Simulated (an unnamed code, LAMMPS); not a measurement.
# Glassy 63SiO2-9CaO-11ZnO-11SrO-6Sc2O3 (mol %) (98 atoms) in motion, part 3 of 3

How do the atoms of glassy 63SiO2-9CaO-11ZnO-11SrO-6Sc2O3 (mol %) (98 atoms) move, and what local order do they keep?

unnamed code; Kohn-Sham DFT, PBE, PAW (set soft_2), plane waves.

The cell: 22 Si, 3 Ca, 4 Zn, 4 Sr, 4 Sc and 61 O. The quench rate of 25 K/ps far exceeds what a furnace or splat quench reaches. The network of bonds at the start is that of the classical potential that made the cell. Sampling is at Γ alone, for a cell whose shortest periodic width is 11 Å.

So far, density (g/cm³): step 5 (distances and neighbours late in the run) 3.07.

### Step 6. Single point at the last frame

The last frame is solved once more, with the analyses that the dynamics left out.

Input file input.yaml:

```yaml
crystal:
  lattice:
    - [11.06175, 0.0, 0.0]
    - [0.0, 11.06175, 0.0]
    - [0.0, 0.0, 11.06175]
  atoms:
    - { symbol: Si, position: [0.86047, 0.26521, 0.97756] }
    - { symbol: Si, position: [0.67169, 0.16417, 0.61202] }
    - { symbol: Si, position: [0.38788, 0.53133, 0.39883] }
    - { symbol: Si, position: [0.82179, 0.93816, 0.70522] }
    - { symbol: Si, position: [0.33048, 0.89295, 0.73142] }
    - { symbol: Si, position: [0.77167, 0.54795, 0.6897] }
    - { symbol: Si, position: [0.01301, 0.64363, 0.56705] }
    - { symbol: Si, position: [0.09139, 0.97191, 0.81323] }
    - { symbol: Si, position: [0.43395, 0.01578, 0.96764] }
    - { symbol: Si, position: [0.65088, 0.58016, 0.94837] }
    - { symbol: Si, position: [0.222, 0.39357, 0.11807] }
    - { symbol: Si, position: [0.10949, 0.15895, 0.60891] }
    - { symbol: Si, position: [0.35959, 0.32064, 0.5934] }
    - { symbol: Si, position: [0.02244, 0.68368, 0.01101] }
    - { symbol: Si, position: [0.78788, 0.82244, 0.96403] }
    - { symbol: Si, position: [0.17853, 0.19843, 0.2952] }
    - { symbol: Si, position: [0.4746, 0.77323, 0.36986] }
    - { symbol: Si, position: [0.69681, 0.91076, 0.46619] }
    - { symbol: Si, position: [0.96793, 0.34369, 0.74] }
    - { symbol: Si, position: [0.59608, 0.21703, 0.87437] }
    - { symbol: Si, position: [0.13454, 0.564, 0.78663] }
    - { symbol: Si, position: [0.94276, 0.46936, 0.15484] }
    - { symbol: Ca, position: [0.89618, 0.36841, 0.45861] }
    - { symbol: Ca, position: [0.10332, 0.67973, 0.2944] }
    - { symbol: Ca, position: [0.47757, 0.58988, 0.68967] }
    - { symbol: Zn, position: [0.15365, 0.16107, 0.00301] }
    - { symbol: Zn, position: [0.15924, 0.43916, 0.39087] }
    - { symbol: Zn, position: [0.56605, 0.30334, 0.38695] }
    - { symbol: Zn, position: [0.58345, 0.34015, 0.1032] }
    - { symbol: Sr, position: [0.68363, 0.61834, 0.24668] }
    - { symbol: Sr, position: [0.27129, 0.93923, 0.19594] }
    - { symbol: Sr, position: [0.64184, 0.03768, 0.16381] }
    - { symbol: Sr, position: [0.37023, 0.69944, 0.00748] }
    - { symbol: Sc, position: [0.39969, 0.05132, 0.47461] }
    - { symbol: Sc, position: [0.35243, 0.41134, 0.89374] }
    - { symbol: Sc, position: [0.97971, 0.92547, 0.42837] }
    - { symbol: Sc, position: [0.96644, 0.00029, 0.11336] }
    - { symbol: O, position: [0.59447, 0.23995, 0.23136] }
    - { symbol: O, position: [0.02491, 0.5274, 0.48107] }
    - { symbol: O, position: [0.79206, 0.92599, 0.06741] }
    - { symbol: O, position: [0.27446, 0.56105, 0.8327] }
    - { symbol: O, position: [0.26514, 0.56672, 0.3244] }
    - { symbol: O, position: [0.61204, 0.80808, 0.4035] }
    - { symbol: O, position: [0.44394, 0.23254, 0.50754] }
    - { symbol: O, position: [0.71923, 0.25993, 0.51652] }
    - { symbol: O, position: [0.6127, 0.02956, 0.52149] }
    - { symbol: O, position: [0.73896, 0.56515, 0.83172] }
    - { symbol: O, position: [0.28159, 0.10008, 0.35079] }
    - { symbol: O, position: [0.26396, 0.30275, 0.22341] }
    - { symbol: O, position: [0.86286, 0.15535, 0.07301] }
    - { symbol: O, position: [0.33347, 0.98169, 0.61904] }
    - { symbol: O, position: [0.38899, 0.88847, 0.38828] }
    - { symbol: O, position: [0.13789, 0.73744, 0.08314] }
    - { symbol: O, position: [0.78284, 0.08273, 0.68535] }
    - { symbol: O, position: [0.09927, 0.12736, 0.17646] }
    - { symbol: O, position: [0.39411, 0.37159, 0.72254] }
    - { symbol: O, position: [0.55936, 0.09689, 0.95365] }
    - { symbol: O, position: [0.40316, 0.94672, 0.844] }
    - { symbol: O, position: [0.66568, 0.49067, 0.06694] }
    - { symbol: O, position: [0.08164, 0.28732, 0.36519] }
    - { symbol: O, position: [0.20416, 0.32212, 0.98969] }
    - { symbol: O, position: [0.97107, 0.91974, 0.73217] }
    - { symbol: O, position: [0.19355, 0.87003, 0.79602] }
    - { symbol: O, position: [0.74359, 0.87072, 0.82149] }
    - { symbol: O, position: [0.85566, 0.4653, 0.28207] }
    - { symbol: O, position: [0.89973, 0.39159, 0.03702] }
    - { symbol: O, position: [0.49985, 0.31248, 0.94268] }
    - { symbol: O, position: [0.95985, 0.25565, 0.86494] }
    - { symbol: O, position: [0.11554, 0.65476, 0.67208] }
    - { symbol: O, position: [0.03066, 0.89356, 0.25782] }
    - { symbol: O, position: [0.93957, 0.61841, 0.12174] }
    - { symbol: O, position: [0.58199, 0.19718, 0.73268] }
    - { symbol: O, position: [0.08473, 0.43316, 0.75134] }
    - { symbol: O, position: [0.80023, 0.95779, 0.37373] }
    - { symbol: O, position: [0.0524, 0.00616, 0.95243] }
    - { symbol: O, position: [0.50963, 0.45992, 0.34453] }
    - { symbol: O, position: [0.73345, 0.254, 0.90627] }
    - { symbol: O, position: [0.09303, 0.45588, 0.17792] }
    [... 14 atom lines left out ...]
    - { symbol: O, position: [0.84799, 0.41554, 0.68978] }
    - { symbol: O, position: [0.31772, 0.08181, 0.01771] }
    - { symbol: O, position: [0.99238, 0.25431, 0.62278] }
    - { symbol: O, position: [0.88222, 0.63751, 0.64259] }
    - { symbol: O, position: [0.47252, 0.71862, 0.23609] }
    - { symbol: O, position: [0.67986, 0.72012, 0.00612] }
kpoints:
  mp_grid: { grid: [1, 1, 1] }
hamiltonian:
  xc: pbe
scf:
  occupations: { method: fermi_dirac, width: 0.05 }
output:
  forces: true
  stress: true
  populations: true
  dos:
    method: { smearing: { sigma: 0.15 } }
    de: 0.1
    projected: { site_lists: { Ca: [Ca], O: [O], Sc: [Sc], Si: [Si], Sr: [Sr] } }
  eigenvalues: true
  write_density: true
  write_potential: true
  volumetric_format: npy
  elf: true
```

On the command line:

```bash
dft run input.yaml --threads 4 --pin off --max-ram 8192MiB --backend cpu --events-out ev --progress --plain --runs-dir out
```

Numbers of over 12 decimals in the logs are rounded to 6 here.

What it wrote:

```text
[...]
Crystal: 98 atoms, lattice volume = 1353.541 Å³
Basis set: ecut = 420 eV, 26529 PW (Γ), exchange–correlation on 150×150×150 points (8 copies of the dense FFT grid, shifted against one another)
Bands: 406, of which v1, the nominal top of the filled ones, is band 308 counted from 1 (307 counted from 0)
Symmetry: 1 space group operations
[...]
k-points: 1
[...]
SCF iter   1: F=—  HF=-90159.175083 eV  |F-HF|=—  |Δ(HF+E_count)|=         —  Δρ=2.35e-3  dr2=9.74e-2  ethr=1.77e-3  ⟨swp⟩=7.0  Hψ=2017  notcnv=0  defer=73
[...]
SCF iter  10: F=-90159.180095 eV  HF=-90159.180095 eV  |F-HF|=1.32e-8  |Δ(HF+E_count)|=   8.93e-8  Δρ=1.94e-6  dr2=5.01e-8  ethr=1.62e-11  ⟨swp⟩=20.0  Hψ=3913  notcnv=0
SCF 1 converged in 10 iterations: F = -90159.180095 eV  dr2 = 5.01e-8
[...]
SCF converged after 10 iterations
Free energy (F): -90159.180095 eV
[...]
Internal energy: -90159.180095 eV  (E = F + TS)
E sigma→0 (E₀):  -90159.180095 eV
Fermi energy:    6.657377 eV
[...]
--- Forces (eV/Å), atoms counted from 1 ---
  atom   1  Si     0.86183650    -1.87343980    -0.12390272
  atom   2  Si     0.61752391    -3.07685969     0.87483837
  atom   3  Si     1.63055783     0.37523164     0.42031584
  atom   4  Si     0.35411031     0.20250625     3.17752086
  atom   5  Si     0.61188657    -3.85285333    -0.72454937
  atom   6  Si     2.25440258    -0.15810233    -0.03678807
  atom   7  Si    -1.42661004     0.58822770     1.19413830
  atom   8  Si    -1.90118624    -0.03936198    -1.18549165
  atom   9  Si    -0.38105734    -1.38806592     0.89642280
  atom  10  Si    -1.00604199     0.08039748     0.27202269
  atom  11  Si     0.72065867     1.88130968    -0.75690102
  atom  12  Si     1.13306838     0.44701936     1.98227665
  atom  13  Si    -1.16606846    -0.52676066    -1.23545413
  atom  14  Si     0.33235999     0.71601342     0.86655953
[...]
atom  97  O      0.44894746    -0.36296036    -0.04426612
  atom  98  O      1.42422531     0.08169436    -0.26799972
  max |Σ_I F_I| component: 1.60e-4 eV/Å
--- Stress (GPa, compression-positive) ---
       -1.991176      -1.080738       0.436761
       -1.080739       1.271907       1.305932
        0.436762       1.305933      -1.901748
  P = ⅓ Tr σ = -0.8737 GPa (-8.737 kbar)
--- Band table (eV) ---
[...]
--- Löwdin populations: 98 sites ---
  site symbol       q [e]
     0     Si      2.2988
     1     Si      2.3384
     2     Si      2.3974
[...]
97      O      6.8117
  spilling = 0.011844 (of n_electrons = 616.000000)
```

Run time: 23 s. Hardware: 4 threads of Arm Neoverse V2, shared host; peak memory 1.9 GiB.

Read from the output:

```
free energy                                      : -90159.1801 eV
free energy per atom                             : -919.9916 eV/atom
SCF cycles                                       : 10
pressure                                         : -0.8737 GPa
r.m.s. force component                           : 0.9128 eV/Å
longest force                                    : 3.968 eV/Å
Fermi energy                                     : 6.657 eV
gap (highest filled to lowest empty level) : 2.49 eV
spilling of the projection                       : 0.01184
```

Neighbours are counted within 2.16 Å (O-Si), 2.76 Å (O-Sc), 3.43 Å (O-Sr), 2.48 Å (O-Zn), 3.18 Å (O-Ca), the cutoffs taken from the dynamics.

Length of the force by element and coordination:

| element | coordination | atoms | mean length of the force (eV/Å) | spread | least | most |
| --- | --- | --- | --- | --- | --- | --- |
| Ca | all | 3 | 0.973 | 0.264 | 0.683 | 1.32 |
| Ca | 6 | 1 | 0.683 | 0 | 0.683 | 0.683 |
| Ca | 7 | 2 | 1.12 | 0.204 | 0.914 | 1.32 |
| O | all | 61 | 1.22 | 0.628 | 0.308 | 2.93 |
| O | 2 | 22 | 1.35 | 0.577 | 0.308 | 2.77 |
| O | 3 | 28 | 1.22 | 0.693 | 0.441 | 2.93 |
| O | 4 | 11 | 0.948 | 0.436 | 0.579 | 1.97 |
| Sc | all | 4 | 1.10 | 0.375 | 0.709 | 1.59 |
| Sc | 4 | 1 | 0.768 | 0 | 0.768 | 0.768 |
| Sc | 5 | 2 | 1.15 | 0.438 | 0.709 | 1.59 |
| Sc | 6 | 1 | 1.35 | 0 | 1.35 | 1.35 |
| Si | all | 22 | 2.18 | 0.787 | 0.928 | 3.97 |
| Sr | all | 4 | 0.419 | 0.144 | 0.321 | 0.667 |
| Sr | 6 | 1 | 0.368 | 0 | 0.368 | 0.368 |
| Sr | 7 | 2 | 0.494 | 0.173 | 0.321 | 0.667 |
| Sr | 8 | 1 | 0.321 | 0 | 0.321 | 0.321 |
| Zn | all | 4 | 0.817 | 0.273 | 0.493 | 1.20 |
| Zn | 3 | 1 | 0.940 | 0 | 0.940 | 0.940 |
| Zn | 4 | 2 | 0.845 | 0.352 | 0.493 | 1.20 |
| Zn | 5 | 1 | 0.636 | 0 | 0.636 | 0.636 |

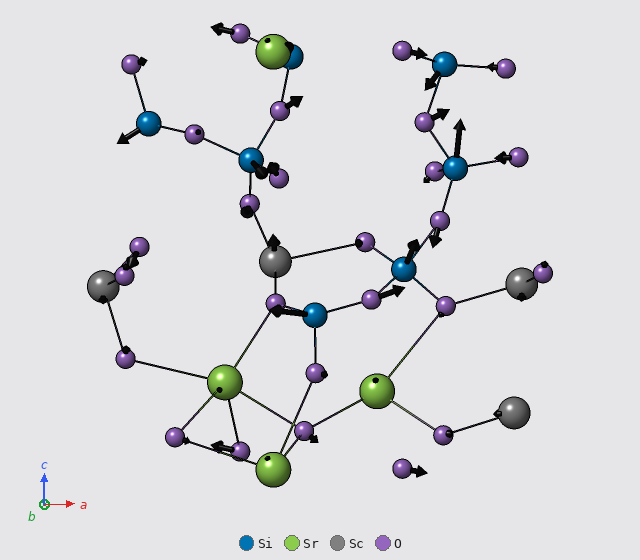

Forces as arrows; the longest in the cell is 3.97 eV/Å. Drawn is a slice 4 Å thick, seen along the normal of the ac plane. Bonds to atoms that aren't drawn are left out.

Löwdin charges by element and coordination (they lack the spilled electrons, 0.074 e an atom on average):

| element | coordination | atoms | mean charge (e) | spread | least | most |
| --- | --- | --- | --- | --- | --- | --- |
| Ca | all | 3 | 1.77 | 0.0063 | 1.76 | 1.77 |
| Ca | 6 | 1 | 1.76 | 0 | 1.76 | 1.76 |
| Ca | 7 | 2 | 1.77 | 0.0066 | 1.76 | 1.77 |
| O | all | 61 | -0.867 | 0.0982 | -1.27 | -0.745 |
| O | 2 | 22 | -0.804 | 0.0596 | -1.01 | -0.745 |
| O | 3 | 28 | -0.893 | 0.101 | -1.27 | -0.795 |
| O | 4 | 11 | -0.926 | 0.085 | -1.05 | -0.826 |
| Sc | all | 4 | 1.28 | 0.0076 | 1.26 | 1.28 |
| Sc | 4 | 1 | 1.28 | 0 | 1.28 | 1.28 |
| Sc | 5 | 2 | 1.27 | 0.0074 | 1.26 | 1.28 |
| Sc | 6 | 1 | 1.28 | 0 | 1.28 | 1.28 |
| Si | all | 22 | 1.67 | 0.0411 | 1.58 | 1.73 |
| Sr | all | 4 | 1.78 | 0.0094 | 1.77 | 1.80 |
| Sr | 6 | 1 | 1.79 | 0 | 1.79 | 1.79 |
| Sr | 7 | 2 | 1.79 | 0.0094 | 1.78 | 1.80 |
| Sr | 8 | 1 | 1.77 | 0 | 1.77 | 1.77 |
| Zn | all | 4 | 1.48 | 0.0154 | 1.46 | 1.50 |
| Zn | 3 | 1 | 1.46 | 0 | 1.46 | 1.46 |
| Zn | 4 | 2 | 1.49 | 0.0112 | 1.48 | 1.50 |
| Zn | 5 | 1 | 1.48 | 0 | 1.48 | 1.48 |

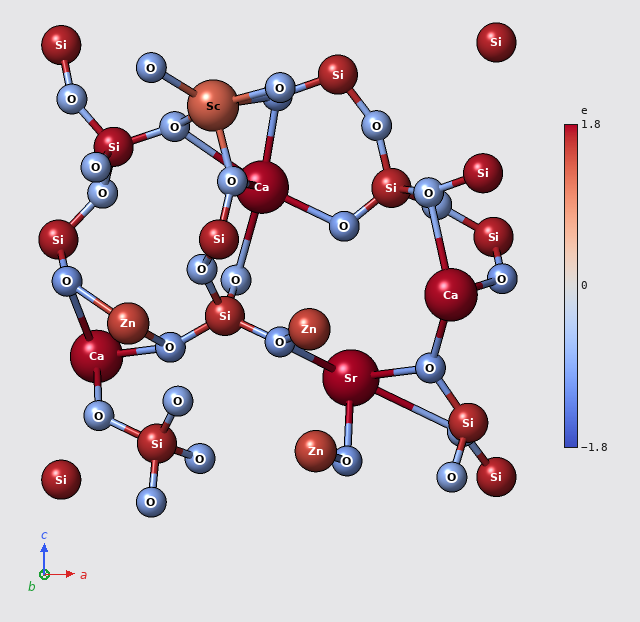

Atoms coloured by Löwdin charge. Drawn is a slice 4 Å thick, seen along the normal of the ac plane. Bonds to atoms that aren't drawn are left out.

Density of states as counts of states in windows of 1 eV (from the Fermi level), total and the larger projections:

| from (eV) | to (eV) | total | O p | Si p | Sc d |
| --- | --- | --- | --- | --- | --- |
| -10 | -9 | 13.9 | 9.5 | 1.4 | 0.0 |
| -9 | -8 | 22.0 | 14.9 | 3.3 | 0.1 |
| -8 | -7 | 46.6 | 23.8 | 4.0 | 0.4 |
| -7 | -6 | 58.8 | 35.4 | 4.0 | 0.9 |
| -6 | -5 | 61.4 | 50.1 | 3.0 | 1.0 |
| -5 | -4 | 71.3 | 63.3 | 1.8 | 1.5 |
| -4 | -3 | 78.7 | 72.3 | 1.2 | 0.8 |
| -3 | -2 | 29.1 | 27.0 | 0.3 | 0.2 |
| -2 | -1 | 4.2 | 3.9 | 0.1 | 0.0 |
| -1 | 1 | 0.0 | 0.0 | 0.0 | 0.0 |
| 1 | 2 | 5.5 | 0.4 | 0.1 | 2.8 |
| 2 | 3 | 30.3 | 2.8 | 1.2 | 18.3 |
| 3 | 4 | 27.9 | 2.8 | 2.5 | 6.8 |
| 4 | 5 | 41.3 | 3.4 | 6.2 | 3.0 |

Between -26 and -10 eV lie 184 more states.

The stored curve holds about 570 of the 616 electrons; the rest, give or take the few that broadening carries across the Fermi level, lie in deeper levels below its range.

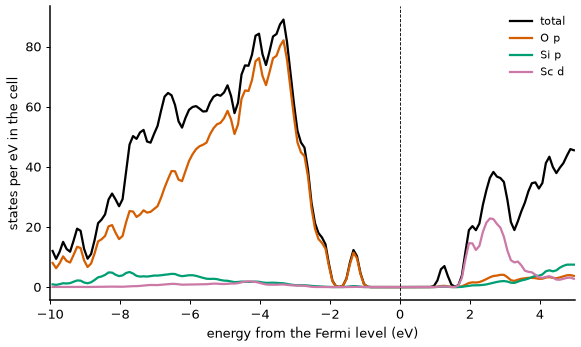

Total and projected density of states, with the broadening of the input.

Not all projections were asked for or kept, so they needn't add up to the total.

The levels nearest the highest filled one (over half full), pooled over k-points and spins:

| level less the highest filled one (eV) | occupation |
| --- | --- |
| -1.17 | 2 |
| -1.11 | 2 |
| -0.948 | 2 |
| -0.868 | 2 |
| -0.121 | 2 |
| 0 | 2 |
| 2.49 | 0 |
| 3.17 | 0 |
| 3.24 | 0 |
| 3.33 | 0 |
| 3.44 | 0 |
| 3.58 | 0 |

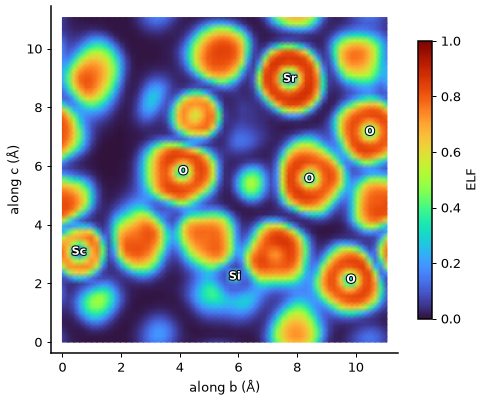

ELF in the bc plane at fractional x = 0.388, with atoms of Si and Sr and Sc and O within 0.2 Å of it. It is the smooth field of the valence electrons, not physical close to the nuclei. The map starts off the cell's origin, so that atoms lie inside it.

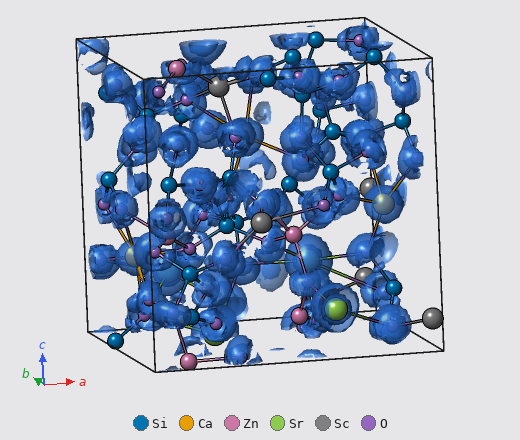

Surface of ELF = 0.81.

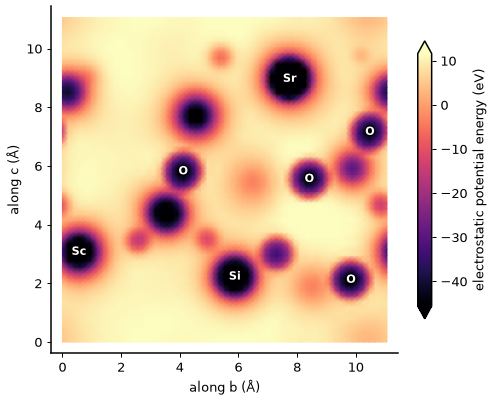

Electrostatic potential energy in the bc plane at fractional x = 0.388, with atoms of Si and Sr and Sc and O within 0.2 Å of it. With pseudopotentials it is smooth inside the atoms' cores, unlike the true potential. The map starts off the cell's origin, so that atoms lie inside it.

Mean Löwdin charges: Ca +1.77, O -0.87, Sc +1.28, Si +1.67, Sr +1.78, Zn +1.48 e (they miss 1.2 % of the electrons, so they add up to more than the cell's charge). The largest share in the top eV of filled states is O p (97 % of the projected weight), and in the lowest eV of empty states Sc d (66 % of the projected weight).

Local excerpt of 14 atoms (numbers count through the whole input) about O97, which has 4 bonded neighbours where the commonest count for O is 3; x, y, z are measured from there.

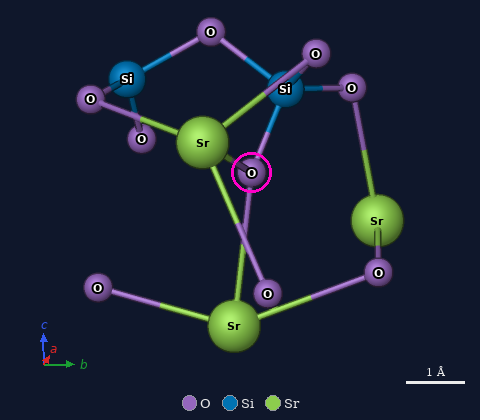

The atoms of the table, within 3.5 Å (arrows a, b, c point along x, y, z); some may hide others; the central atom is ringed.

| atom | x | y | z | distance (Å) | bonds | Löwdin charge (e) | Fx | Fy | Fz (eV/Å) |
| --- | --- | --- | --- | --- | --- | --- | --- | --- | --- |
| O97 | 0.00 | 0.00 | 0.00 | 0.00 | 4 | -0.98 | 0.45 | -0.36 | -0.04 |
| Si17 | 0.02 | 0.60 | 1.48 | 1.60 | 4 | 1.60 | -3.17 | -1.95 | 0.55 |
| Sr30 | 2.34 | -1.11 | 0.12 | 2.59 | 7 | 1.80 | -0.33 | -0.56 | -0.13 |
| O43 | 1.54 | 0.99 | 1.85 | 2.61 | 3 | -0.81 | 2.17 | 0.37 | 0.73 |
| O52 | -0.92 | 1.88 | 1.68 | 2.69 | 3 | -0.86 | 0.21 | 0.71 | -0.58 |
| O90 | -0.55 | -0.63 | 2.58 | 2.72 | 3 | -0.80 | 1.28 | 0.20 | -1.40 |
| Sr33 | -1.13 | -0.21 | -2.53 | 2.78 | 7 | 1.78 | -0.10 | 0.22 | 0.21 |
| O84 | -0.15 | 2.23 | -1.73 | 2.82 | 4 | -1.05 | 0.68 | 0.18 | -0.58 |
| Si3 | -0.94 | -2.07 | 1.80 | 2.90 | 4 | 1.60 | 1.63 | 0.38 | 0.42 |
| O42 | -2.29 | -1.68 | 0.98 | 3.01 | 3 | -0.99 | -0.20 | -0.79 | 0.07 |
| O76 | 0.41 | -2.86 | 1.20 | 3.13 | 3 | -0.99 | -1.31 | 1.78 | 0.28 |
| Sr31 | -2.23 | 2.44 | -0.44 | 3.33 | 8 | 1.77 | -0.09 | 0.25 | -0.17 |
| O98 | 2.29 | 0.02 | -2.54 | 3.43 | 3 | -0.81 | 1.42 | 0.08 | -0.27 |
| O80 | -1.60 | -2.54 | -1.78 | 3.50 | 3 | -0.89 | -0.65 | -0.56 | 0.21 |

The column of bonds counts only the pairs O-Si within 2.16 Å, O-Sc within 2.76 Å, O-Sr within 3.43 Å, O-Zn within 2.48 Å, O-Ca within 3.18 Å; other neighbours, such as metal atoms beside each other in a compound, aren't counted, and periodic images can show an atom twice.

### Step 7. Outcome

```json
{
 "mean temperature, second half": "341.7 K",
 "temperature swing, second half": "29.73 K",
 "slope of the conserved energy against time, by least squares": "0.0023 meV/atom/ps",
 "free energy per atom": "-919.9916 eV/atom",
 "pressure": "-0.8737 GPa",
 "r.m.s. force component": "0.9128 eV/Å",
 "gap (highest filled to lowest empty level)": "2.49 eV",
 "wall time of the 3 DFT runs": "31 min"
}
```

What this shows: Over the second half of 260 fs the temperature averages 342 K with swings of 30 K r.m.s. The conserved energy stays within 0.078 meV/atom, peak to peak. The count of bonds goes from 168 in the first frame to 172 in the last, by one set of cutoffs: 1 pairs passed out of them and 5 came within. The run spans 0.26 ps, too short for its means to be equilibrium values. With the cutoffs above, 67 % of Ca atoms have 7, 46 % of O atoms have 3, 50 % of Sc atoms have 5 and all Si atoms have 4 bonded neighbours. Counting bonds to Si alone, not to Sc and Zn, 48 % of the oxygens join two of these atoms and 49 % one; 3 % join none. The highest filled and lowest empty levels differ by 2.49 eV (at Γ alone); a semilocal functional tends to put such gaps too low. In a disordered cell it changes from sample to sample, and tail or defect levels can set it.

What to keep in mind: The network of bonds at the start is that of the classical potential that made the cell; in DFT 1 of its 168 bonded pairs passed out of the cutoffs and 5 came within them. The stress is far from hydrostatic: its diagonal is -2.0, 1.3, -1.9 GPa, compression counted positive. The pressure of a single frame lacks the kinetic term, about 0.34 GPa here.

[Logs are printed without paths, hosts, clocks, repeated set-up lines and the standing remarks that a program may print on its own settings, such as how far it seeks lower states.]

[Hosts, paths, dates, database ids (printed as entryN), source tags and the programs' standing remarks are cut or masked in the printed files.]
